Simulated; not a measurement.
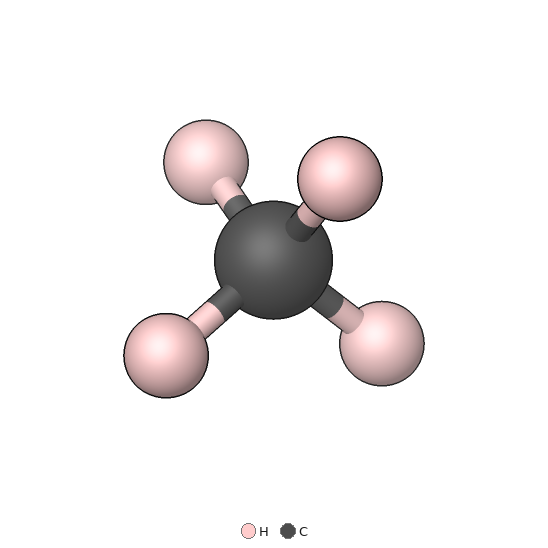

The picture shows a molecular structure as a ball-and-stick model. Every bond is drawn as one stick, whatever its order.

The computed structure is the end point of a PBE0-D4/def2-TZVP optimisation.

Q: Which formula does it have?

A: CH4, 5 atoms: 1 carbon and 4 hydrogen.

Q: Count the bonded pairs by element.

A: 4 C–H. Sticks follow a distance rule.

Q: What is the point group of this geometry?

A: Td.

The PBE0-D4/def2-TZVP relaxation behind this (5 atoms in its input) took 1.5 s of wall time on 2 threads of Arm Neoverse V1. The host was shared with other jobs. The program was a development build.
